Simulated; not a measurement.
**Run report: CH9BOSi, molecular dynamics (part 1 of 3)**

The run: molecular dynamics of CH9BOSi. Method and program: RKS B3LYP-D4/def2-SVP.

It belongs to a series of runs on one base structure; here: dynamics from the highest image of the converged band.

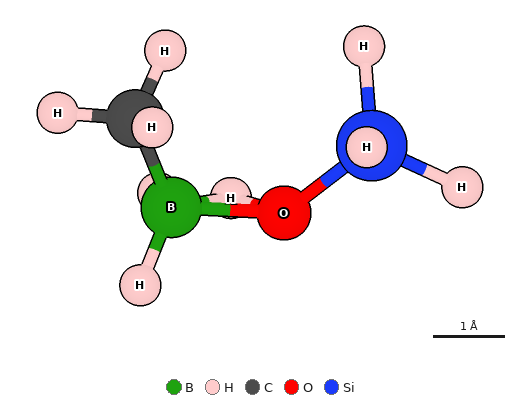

The input geometry (ball-and-stick view, seen at a tilt).

**Input file**
```yaml
crystal:
  periodic: [false, false, false]
  atoms:
    - { symbol: B, position_ang: [-0.020012, -0.198117, 0.001297] }
    - { symbol: H, position_ang: [-0.091835, 0.023492, 1.341607] }
    - { symbol: H, position_ang: [1.006142, 0.328227, -0.357937] }
    - { symbol: C, position_ang: [-1.399143, 0.164382, -0.68932] }
    - { symbol: H, position_ang: [-2.276632, -0.330837, -0.240586] }
    - { symbol: H, position_ang: [-1.576907, 1.252405, -0.649778] }
    - { symbol: H, position_ang: [-1.369515, -0.107034, -1.759687] }
    - { symbol: O, position_ang: [0.231833, -1.767747, 0.257609] }
    - { symbol: Si, position_ang: [-0.662787, -3.114008, -0.222402] }
    - { symbol: H, position_ang: [0.090674, -4.317908, 0.216415] }
    - { symbol: H, position_ang: [-2.008324, -3.111905, 0.42102] }
    - { symbol: H, position_ang: [-0.808518, -3.101714, -1.70271] }
    - { symbol: H, position_ang: [0.055726, -1.000635, 1.200669] }
basis:
  gaussian: { orbitals: def2-SVP }
hamiltonian:
  xc: b3lyp
  dispersion: d4
md:
  timestep: 0.5
  n_steps: 200
  ensemble: nve
  temperature: 100.0
  initial_velocities: maxwell_boltzmann
  seed: 4296
```

Run as:
```bash
dft run input.yaml --threads 2 --pin off --max-ram 3072MiB --backend cpu --events-out ev --progress --plain --runs-dir out
```

**The program's output**
```
Engine: dft, aarch64-unknown-linux-gnu
Functional definition: B3LYP
  parameter a0 = 0.2
  parameter ax = 0.72
  parameter ac = 0.81
  exchange = (1 - a0 - ax)*slater_x + ax*b88_x + a0*exact_x
  correlation = (1 - ac)*vwn_rpa_c + ac*lyp_c
1139 factors; integrals over basis functions are off by at most 4.2e-4 eV
mean field evaluation 1: about -11772.4133 eV, gradient 5.8e1 eV
mean field evaluation 2: about -11764.1037 eV, gradient 8.6e1 eV
mean field evaluation 4: about -11779.7432 eV, gradient 3.7e0 eV
mean field evaluation 8: about -11779.7933 eV, gradient 1.1e-1 eV
mean field -11779.79334129 eV, -432.8994206617 hartree, gradient 4.9e-5 eV, S^2 0.000000; 0 other end points of the search recorded, 0 dependent functions left out
the calculation of the forces begins
reference -11779.79361463 eV, -432.8994307067 hartree; 21, 21 occupied and 84, 84 virtual orbitals, 1139 factors
md step     0: t =     0.00 fs  T =   100.0 K  F+E_penalty+E_count = -11780.16381616 eV  E_kin = 0.142186 eV  conserved = -11780.02163016 eV  (24 SCF iters)
these checks for a lower state are left out or cut short: starts, cluster_reference, orbital_swaps, neighbouring_geometries, increment
1139 factors; integrals over basis functions are off by at most 4.1e-4 eV
mean field evaluation 16: about -11779.7703 eV, gradient 7.3e-1 eV
mean field -11779.79106805 eV, -432.8993371218 hartree, gradient 1.8e-5 eV, S^2 0.000000; 0 other end points of the search recorded, 0 dependent functions left out
the calculation of the forces begins
reference -11779.79134175 eV, -432.8993471799 hartree; 21, 21 occupied and 84, 84 virtual orbitals, 1139 factors
md step     1: t =     0.50 fs  T =    98.2 K  F+E_penalty+E_count = -11780.16126484 eV  E_kin = 0.139682 eV  conserved = -11780.02158247 eV  (30 SCF iters, 3 dispersion substeps)
[... from here on the SCF iterations and repeated set-up lines of each step are left out, up to the last step ...]
md step     2: t =     1.00 fs  T =    93.6 K  F+E_penalty+E_count = -11780.15457290 eV  E_kin = 0.133105 eV  conserved = -11780.02146744 eV  (29 SCF iters, 3 dispersion substeps)
md step     3: t =     1.50 fs  T =    87.4 K  F+E_penalty+E_count = -11780.14553357 eV  E_kin = 0.124219 eV  conserved = -11780.02131497 eV  (29 SCF iters, 3 dispersion substeps)
md step     4: t =     2.00 fs  T =    81.2 K  F+E_penalty+E_count = -11780.13655002 eV  E_kin = 0.115392 eV  conserved = -11780.02115785 eV  (29 SCF iters, 3 dispersion substeps)
md step     5: t =     2.50 fs  T =    76.7 K  F+E_penalty+E_count = -11780.13010383 eV  E_kin = 0.109077 eV  conserved = -11780.02102696 eV  (28 SCF iters, 3 dispersion substeps)
md step     6: t =     3.00 fs  T =    75.5 K  F+E_penalty+E_count = -11780.12827297 eV  E_kin = 0.107330 eV  conserved = -11780.02094292 eV  (28 SCF iters, 3 dispersion substeps)
md step     7: t =     3.50 fs  T =    78.4 K  F+E_penalty+E_count = -11780.13240604 eV  E_kin = 0.111492 eV  conserved = -11780.02091427 eV  (29 SCF iters, 3 dispersion substeps)
md step     8: t =     4.00 fs  T =    85.8 K  F+E_penalty+E_count = -11780.14299321 eV  E_kin = 0.122055 eV  conserved = -11780.02093803 eV  (28 SCF iters, 3 dispersion substeps)
md step     9: t =     4.50 fs  T =    97.6 K  F+E_penalty+E_count = -11780.15972341 eV  E_kin = 0.138719 eV  conserved = -11780.02100396 eV  (28 SCF iters, 3 dispersion substeps)
md step    10: t =     5.00 fs  T =   112.9 K  F+E_penalty+E_count = -11780.18166615 eV  E_kin = 0.160566 eV  conserved = -11780.02110026 eV  (28 SCF iters, 3 dispersion substeps)
md step    11: t =     5.50 fs  T =   131.0 K  F+E_penalty+E_count = -11780.20748842 eV  E_kin = 0.186269 eV  conserved = -11780.02121946 eV  (28 SCF iters, 3 dispersion substeps)
md step    12: t =     6.00 fs  T =   150.7 K  F+E_penalty+E_count = -11780.23561577 eV  E_kin = 0.214255 eV  conserved = -11780.02136095 eV  (29 SCF iters, 3 dispersion substeps)
md step    13: t =     6.50 fs  T =   170.7 K  F+E_penalty+E_count = -11780.26429610 eV  E_kin = 0.242771 eV  conserved = -11780.02152531 eV  (28 SCF iters, 3 dispersion substeps)
md step    14: t =     7.00 fs  T =   189.9 K  F+E_penalty+E_count = -11780.29164935 eV  E_kin = 0.269952 eV  conserved = -11780.02169699 eV  (28 SCF iters, 3 dispersion substeps)
md step    15: t =     7.50 fs  T =   206.9 K  F+E_penalty+E_count = -11780.31596412 eV  E_kin = 0.294148 eV  conserved = -11780.02181611 eV  (28 SCF iters, 3 dispersion substeps)
md step    16: t =     8.00 fs  T =   221.4 K  F+E_penalty+E_count = -11780.33658990 eV  E_kin = 0.314814 eV  conserved = -11780.02177637 eV  (28 SCF iters, 3 dispersion substeps)
md step    17: t =     8.50 fs  T =   234.8 K  F+E_penalty+E_count = -11780.35537047 eV  E_kin = 0.333875 eV  conserved = -11780.02149525 eV  (25 SCF iters, 3 dispersion substeps)
md step    18: t =     9.00 fs  T =   250.7 K  F+E_penalty+E_count = -11780.37752273 eV  E_kin = 0.356464 eV  conserved = -11780.02105828 eV  (28 SCF iters, 3 dispersion substeps)
md step    19: t =     9.50 fs  T =   273.7 K  F+E_penalty+E_count = -11780.41001607 eV  E_kin = 0.389232 eV  conserved = -11780.02078438 eV  (28 SCF iters, 3 dispersion substeps)
md step    20: t =    10.00 fs  T =   306.5 K  F+E_penalty+E_count = -11780.45685148 eV  E_kin = 0.435837 eV  conserved = -11780.02101411 eV  (28 SCF iters, 3 dispersion substeps)
md step    21: t =    10.50 fs  T =   346.5 K  F+E_penalty+E_count = -11780.51440537 eV  E_kin = 0.492658 eV  conserved = -11780.02174694 eV  (28 SCF iters, 3 dispersion substeps)
md step    22: t =    11.00 fs  T =   386.2 K  F+E_penalty+E_count = -11780.57173306 eV  E_kin = 0.549154 eV  conserved = -11780.02257891 eV  (28 SCF iters, 3 dispersion substeps)
md step    23: t =    11.50 fs  T =   417.4 K  F+E_penalty+E_count = -11780.61651295 eV  E_kin = 0.593458 eV  conserved = -11780.02305469 eV  (28 SCF iters, 3 dispersion substeps)
md step    24: t =    12.00 fs  T =   435.2 K  F+E_penalty+E_count = -11780.64173995 eV  E_kin = 0.618734 eV  conserved = -11780.02300601 eV  (28 SCF iters, 3 dispersion substeps)
md step    25: t =    12.50 fs  T =   440.1 K  F+E_penalty+E_count = -11780.64835158 eV  E_kin = 0.625784 eV  conserved = -11780.02256718 eV  (28 SCF iters, 3 dispersion substeps)
md step    26: t =    13.00 fs  T =   437.0 K  F+E_penalty+E_count = -11780.64335568 eV  E_kin = 0.621362 eV  conserved = -11780.02199332 eV  (28 SCF iters, 3 dispersion substeps)
md step    27: t =    13.50 fs  T =   432.2 K  F+E_penalty+E_count = -11780.63597812 eV  E_kin = 0.614473 eV  conserved = -11780.02150462 eV  (28 SCF iters, 3 dispersion substeps)
md step    28: t =    14.00 fs  T =   431.1 K  F+E_penalty+E_count = -11780.63417264 eV  E_kin = 0.612940 eV  conserved = -11780.02123306 eV  (28 SCF iters, 3 dispersion substeps)
md step    29: t =    14.50 fs  T =   436.9 K  F+E_penalty+E_count = -11780.64243064 eV  E_kin = 0.621201 eV  conserved = -11780.02122992 eV  (29 SCF iters, 3 dispersion substeps)
md step    30: t =    15.00 fs  T =   449.7 K  F+E_penalty+E_count = -11780.66086948 eV  E_kin = 0.639381 eV  conserved = -11780.02148799 eV  (28 SCF iters, 3 dispersion substeps)
md step    31: t =    15.50 fs  T =   466.6 K  F+E_penalty+E_count = -11780.68532037 eV  E_kin = 0.663371 eV  conserved = -11780.02194900 eV  (28 SCF iters, 3 dispersion substeps)
md step    32: t =    16.00 fs  T =   482.3 K  F+E_penalty+E_count = -11780.70830175 eV  E_kin = 0.685809 eV  conserved = -11780.02249301 eV  (28 SCF iters, 3 dispersion substeps)
md step    33: t =    16.50 fs  T =   491.0 K  F+E_penalty+E_count = -11780.72101229 eV  E_kin = 0.698088 eV  conserved = -11780.02292446 eV  (27 SCF iters, 3 dispersion substeps)
md step    34: t =    17.00 fs  T =   487.7 K  F+E_penalty+E_count = -11780.71647677 eV  E_kin = 0.693483 eV  conserved = -11780.02299426 eV  (27 SCF iters, 3 dispersion substeps)
md step    35: t =    17.50 fs  T =   471.8 K  F+E_penalty+E_count = -11780.69334205 eV  E_kin = 0.670816 eV  conserved = -11780.02252645 eV  (25 SCF iters, 3 dispersion substeps)
md step    36: t =    18.00 fs  T =   447.8 K  F+E_penalty+E_count = -11780.65838179 eV  E_kin = 0.636760 eV  conserved = -11780.02162147 eV  (27 SCF iters, 3 dispersion substeps)
md step    37: t =    18.50 fs  T =   424.8 K  F+E_penalty+E_count = -11780.62478352 eV  E_kin = 0.604033 eV  conserved = -11780.02075018 eV  (27 SCF iters, 3 dispersion substeps)
md step    38: t =    19.00 fs  T =   411.2 K  F+E_penalty+E_count = -11780.60518962 eV  E_kin = 0.584717 eV  conserved = -11780.02047212 eV  (27 SCF iters, 3 dispersion substeps)
md step    39: t =    19.50 fs  T =   409.9 K  F+E_penalty+E_count = -11780.60368666 eV  E_kin = 0.582752 eV  conserved = -11780.02093505 eV  (27 SCF iters, 3 dispersion substeps)
md step    40: t =    20.00 fs  T =   416.3 K  F+E_penalty+E_count = -11780.61367662 eV  E_kin = 0.591936 eV  conserved = -11780.02174074 eV  (27 SCF iters, 3 dispersion substeps)
md step    41: t =    20.50 fs  T =   422.8 K  F+E_penalty+E_count = -11780.62347578 eV  E_kin = 0.601126 eV  conserved = -11780.02234933 eV  (27 SCF iters, 3 dispersion substeps)
md step    42: t =    21.00 fs  T =   423.1 K  F+E_penalty+E_count = -11780.62415083 eV  E_kin = 0.601653 eV  conserved = -11780.02249778 eV  (28 SCF iters, 3 dispersion substeps)
md step    43: t =    21.50 fs  T =   415.9 K  F+E_penalty+E_count = -11780.61360757 eV  E_kin = 0.591360 eV  conserved = -11780.02224749 eV  (27 SCF iters, 3 dispersion substeps)
md step    44: t =    22.00 fs  T =   403.8 K  F+E_penalty+E_count = -11780.59590633 eV  E_kin = 0.574102 eV  conserved = -11780.02180388 eV  (27 SCF iters, 3 dispersion substeps)
md step    45: t =    22.50 fs  T =   391.6 K  F+E_penalty+E_count = -11780.57821647 eV  E_kin = 0.556853 eV  conserved = -11780.02136326 eV  (27 SCF iters, 3 dispersion substeps)
md step    46: t =    23.00 fs  T =   384.5 K  F+E_penalty+E_count = -11780.56772850 eV  E_kin = 0.546671 eV  conserved = -11780.02105701 eV  (27 SCF iters, 3 dispersion substeps)
md step    47: t =    23.50 fs  T =   385.8 K  F+E_penalty+E_count = -11780.56947295 eV  E_kin = 0.548515 eV  conserved = -11780.02095786 eV  (27 SCF iters, 3 dispersion substeps)
md step    48: t =    24.00 fs  T =   396.6 K  F+E_penalty+E_count = -11780.58507371 eV  E_kin = 0.563980 eV  conserved = -11780.02109398 eV  (28 SCF iters, 3 dispersion substeps)
md step    49: t =    24.50 fs  T =   415.5 K  F+E_penalty+E_count = -11780.61227227 eV  E_kin = 0.590825 eV  conserved = -11780.02144757 eV  (27 SCF iters, 3 dispersion substeps)
md step    50: t =    25.00 fs  T =   438.4 K  F+E_penalty+E_count = -11780.64524814 eV  E_kin = 0.623312 eV  conserved = -11780.02193644 eV  (28 SCF iters, 3 dispersion substeps)
md step    51: t =    25.50 fs  T =   459.7 K  F+E_penalty+E_count = -11780.67600192 eV  E_kin = 0.653611 eV  conserved = -11780.02239059 eV  (28 SCF iters, 3 dispersion substeps)
md step    52: t =    26.00 fs  T =   474.4 K  F+E_penalty+E_count = -11780.69706673 eV  E_kin = 0.674495 eV  conserved = -11780.02257167 eV  (28 SCF iters, 3 dispersion substeps)
md step    53: t =    26.50 fs  T =   480.2 K  F+E_penalty+E_count = -11780.70513248 eV  E_kin = 0.682838 eV  conserved = -11780.02229426 eV  (27 SCF iters, 3 dispersion substeps)
md step    54: t =    27.00 fs  T =   479.7 K  F+E_penalty+E_count = -11780.70368774 eV  E_kin = 0.682049 eV  conserved = -11780.02163826 eV  (25 SCF iters, 3 dispersion substeps)
md step    55: t =    27.50 fs  T =   478.7 K  F+E_penalty+E_count = -11780.70170248 eV  E_kin = 0.680664 eV  conserved = -11780.02103853 eV  (27 SCF iters, 3 dispersion substeps)
md step    56: t =    28.00 fs  T =   482.7 K  F+E_penalty+E_count = -11780.70738437 eV  E_kin = 0.686395 eV  conserved = -11780.02098913 eV  (27 SCF iters, 3 dispersion substeps)
md step    57: t =    28.50 fs  T =   492.1 K  F+E_penalty+E_count = -11780.72132242 eV  E_kin = 0.699768 eV  conserved = -11780.02155411 eV  (27 SCF iters, 3 dispersion substeps)
md step    58: t =    29.00 fs  T =   501.7 K  F+E_penalty+E_count = -11780.73564102 eV  E_kin = 0.713346 eV  conserved = -11780.02229529 eV  (28 SCF iters, 3 dispersion substeps)
md step    59: t =    29.50 fs  T =   504.5 K  F+E_penalty+E_count = -11780.74010164 eV  E_kin = 0.717382 eV  conserved = -11780.02271959 eV  (27 SCF iters, 3 dispersion substeps)
md step    60: t =    30.00 fs  T =   496.9 K  F+E_penalty+E_count = -11780.72911653 eV  E_kin = 0.706453 eV  conserved = -11780.02266346 eV  (28 SCF iters, 3 dispersion substeps)
md step    61: t =    30.50 fs  T =   479.6 K  F+E_penalty+E_count = -11780.70423753 eV  E_kin = 0.681966 eV  conserved = -11780.02227192 eV  (28 SCF iters, 3 dispersion substeps)
md step    62: t =    31.00 fs  T =   457.4 K  F+E_penalty+E_count = -11780.67212099 eV  E_kin = 0.650339 eV  conserved = -11780.02178212 eV  (28 SCF iters, 3 dispersion substeps)
md step    63: t =    31.50 fs  T =   435.8 K  F+E_penalty+E_count = -11780.64095118 eV  E_kin = 0.619579 eV  conserved = -11780.02137175 eV  (28 SCF iters, 3 dispersion substeps)
md step    64: t =    32.00 fs  T =   419.5 K  F+E_penalty+E_count = -11780.61758791 eV  E_kin = 0.596453 eV  conserved = -11780.02113446 eV  (27 SCF iters, 3 dispersion substeps)
md step    65: t =    32.50 fs  T =   411.3 K  F+E_penalty+E_count = -11780.60597926 eV  E_kin = 0.584872 eV  conserved = -11780.02110737 eV  (27 SCF iters, 3 dispersion substeps)
md step    66: t =    33.00 fs  T =   411.6 K  F+E_penalty+E_count = -11780.60650488 eV  E_kin = 0.585210 eV  conserved = -11780.02129483 eV  (27 SCF iters, 3 dispersion substeps)
md step    67: t =    33.50 fs  T =   417.9 K  F+E_penalty+E_count = -11780.61592034 eV  E_kin = 0.594257 eV  conserved = -11780.02166327 eV  (28 SCF iters, 3 dispersion substeps)
md step    68: t =    34.00 fs  T =   426.1 K  F+E_penalty+E_count = -11780.62799665 eV  E_kin = 0.605891 eV  conserved = -11780.02210602 eV  (27 SCF iters, 3 dispersion substeps)
md step    69: t =    34.50 fs  T =   431.1 K  F+E_penalty+E_count = -11780.63533102 eV  E_kin = 0.612916 eV  conserved = -11780.02241551 eV  (27 SCF iters, 3 dispersion substeps)
md step    70: t =    35.00 fs  T =   429.2 K  F+E_penalty+E_count = -11780.63262703 eV  E_kin = 0.610290 eV  conserved = -11780.02233656 eV  (28 SCF iters, 3 dispersion substeps)
md step    71: t =    35.50 fs  T =   421.1 K  F+E_penalty+E_count = -11780.62048920 eV  E_kin = 0.598725 eV  conserved = -11780.02176393 eV  (27 SCF iters, 3 dispersion substeps)
md step    72: t =    36.00 fs  T =   412.0 K  F+E_penalty+E_count = -11780.60677068 eV  E_kin = 0.585787 eV  conserved = -11780.02098363 eV  (27 SCF iters, 3 dispersion substeps)
md step    73: t =    36.50 fs  T =   409.1 K  F+E_penalty+E_count = -11780.60226055 eV  E_kin = 0.581658 eV  conserved = -11780.02060302 eV  (25 SCF iters, 3 dispersion substeps)
md step    74: t =    37.00 fs  T =   415.7 K  F+E_penalty+E_count = -11780.61207148 eV  E_kin = 0.591059 eV  conserved = -11780.02101208 eV  (27 SCF iters, 3 dispersion substeps)
md step    75: t =    37.50 fs  T =   427.8 K  F+E_penalty+E_count = -11780.63026854 eV  E_kin = 0.608328 eV  conserved = -11780.02194007 eV  (27 SCF iters, 3 dispersion substeps)
md step    76: t =    38.00 fs  T =   436.7 K  F+E_penalty+E_count = -11780.64367790 eV  E_kin = 0.620952 eV  conserved = -11780.02272619 eV  (27 SCF iters, 3 dispersion substeps)
md step    77: t =    38.50 fs  T =   434.9 K  F+E_penalty+E_count = -11780.64125570 eV  E_kin = 0.618328 eV  conserved = -11780.02292798 eV  (27 SCF iters, 3 dispersion substeps)
md step    78: t =    39.00 fs  T =   420.6 K  F+E_penalty+E_count = -11780.62060320 eV  E_kin = 0.598046 eV  conserved = -11780.02255705 eV  (27 SCF iters, 3 dispersion substeps)
md step    79: t =    39.50 fs  T =   398.1 K  F+E_penalty+E_count = -11780.58800480 eV  E_kin = 0.566113 eV  conserved = -11780.02189145 eV  (27 SCF iters, 3 dispersion substeps)
md step    80: t =    40.00 fs  T =   374.9 K  F+E_penalty+E_count = -11780.55433935 eV  E_kin = 0.533108 eV  conserved = -11780.02123183 eV  (27 SCF iters, 3 dispersion substeps)
md step    81: t =    40.50 fs  T =   358.4 K  F+E_penalty+E_count = -11780.53041137 eV  E_kin = 0.509624 eV  conserved = -11780.02078735 eV  (27 SCF iters, 3 dispersion substeps)
md step    82: t =    41.00 fs  T =   353.7 K  F+E_penalty+E_count = -11780.52356410 eV  E_kin = 0.502900 eV  conserved = -11780.02066365 eV  (27 SCF iters, 3 dispersion substeps)
md step    83: t =    41.50 fs  T =   362.2 K  F+E_penalty+E_count = -11780.53590940 eV  E_kin = 0.515029 eV  conserved = -11780.02088077 eV  (27 SCF iters, 3 dispersion substeps)
md step    84: t =    42.00 fs  T =   381.6 K  F+E_penalty+E_count = -11780.56396361 eV  E_kin = 0.542577 eV  conserved = -11780.02138687 eV  (27 SCF iters, 3 dispersion substeps)
md step    85: t =    42.50 fs  T =   406.1 K  F+E_penalty+E_count = -11780.59949760 eV  E_kin = 0.577440 eV  conserved = -11780.02205769 eV  (28 SCF iters, 3 dispersion substeps)
md step    86: t =    43.00 fs  T =   428.2 K  F+E_penalty+E_count = -11780.63158323 eV  E_kin = 0.608892 eV  conserved = -11780.02269144 eV  (27 SCF iters, 3 dispersion substeps)
md step    87: t =    43.50 fs  T =   440.8 K  F+E_penalty+E_count = -11780.64984774 eV  E_kin = 0.626818 eV  conserved = -11780.02302966 eV  (28 SCF iters, 3 dispersion substeps)
md step    88: t =    44.00 fs  T =   440.0 K  F+E_penalty+E_count = -11780.64849662 eV  E_kin = 0.625639 eV  conserved = -11780.02285765 eV  (28 SCF iters, 3 dispersion substeps)
md step    89: t =    44.50 fs  T =   427.1 K  F+E_penalty+E_count = -11780.62949976 eV  E_kin = 0.607308 eV  conserved = -11780.02219149 eV  (28 SCF iters, 3 dispersion substeps)
md step    90: t =    45.00 fs  T =   408.5 K  F+E_penalty+E_count = -11780.60223030 eV  E_kin = 0.580830 eV  conserved = -11780.02140067 eV  (27 SCF iters, 3 dispersion substeps)
md step    91: t =    45.50 fs  T =   391.8 K  F+E_penalty+E_count = -11780.57802617 eV  E_kin = 0.557014 eV  conserved = -11780.02101240 eV  (27 SCF iters, 3 dispersion substeps)
md step    92: t =    46.00 fs  T =   380.8 K  F+E_penalty+E_count = -11780.56264208 eV  E_kin = 0.541388 eV  conserved = -11780.02125428 eV  (26 SCF iters, 3 dispersion substeps)
md step    93: t =    46.50 fs  T =   373.5 K  F+E_penalty+E_count = -11780.55294168 eV  E_kin = 0.531096 eV  conserved = -11780.02184597 eV  (28 SCF iters, 3 dispersion substeps)
md step    94: t =    47.00 fs  T =   364.6 K  F+E_penalty+E_count = -11780.54068246 eV  E_kin = 0.518369 eV  conserved = -11780.02231334 eV  (28 SCF iters, 3 dispersion substeps)
md step    95: t =    47.50 fs  T =   349.4 K  F+E_penalty+E_count = -11780.51924345 eV  E_kin = 0.496846 eV  conserved = -11780.02239709 eV  (27 SCF iters, 3 dispersion substeps)
md step    96: t =    48.00 fs  T =   327.3 K  F+E_penalty+E_count = -11780.48755253 eV  E_kin = 0.465411 eV  conserved = -11780.02214143 eV  (27 SCF iters, 3 dispersion substeps)
md step    97: t =    48.50 fs  T =   301.0 K  F+E_penalty+E_count = -11780.44966009 eV  E_kin = 0.427926 eV  conserved = -11780.02173417 eV  (27 SCF iters, 3 dispersion substeps)
md step    98: t =    49.00 fs  T =   274.8 K  F+E_penalty+E_count = -11780.41202539 eV  E_kin = 0.390675 eV  conserved = -11780.02135002 eV  (24 SCF iters, 3 dispersion substeps)
md step    99: t =    49.50 fs  T =   253.0 K  F+E_penalty+E_count = -11780.38081616 eV  E_kin = 0.359722 eV  conserved = -11780.02109445 eV  (24 SCF iters, 3 dispersion substeps)
md step   100: t =    50.00 fs  T =   238.5 K  F+E_penalty+E_count = -11780.36017577 eV  E_kin = 0.339161 eV  conserved = -11780.02101486 eV  (24 SCF iters, 3 dispersion substeps)
md step   101: t =    50.50 fs  T =   232.3 K  F+E_penalty+E_count = -11780.35139492 eV  E_kin = 0.330269 eV  conserved = -11780.02112592 eV  (24 SCF iters, 3 dispersion substeps)
```

Timing: a run of the B3LYP-D4/def2-SVP dynamics calculation behind this (13 atoms in its input) took 7.9 min of wall time on 2 threads of Arm Neoverse V2, with a peak memory of 0.21 GiB. The host was shared with other jobs. The program was a development build.
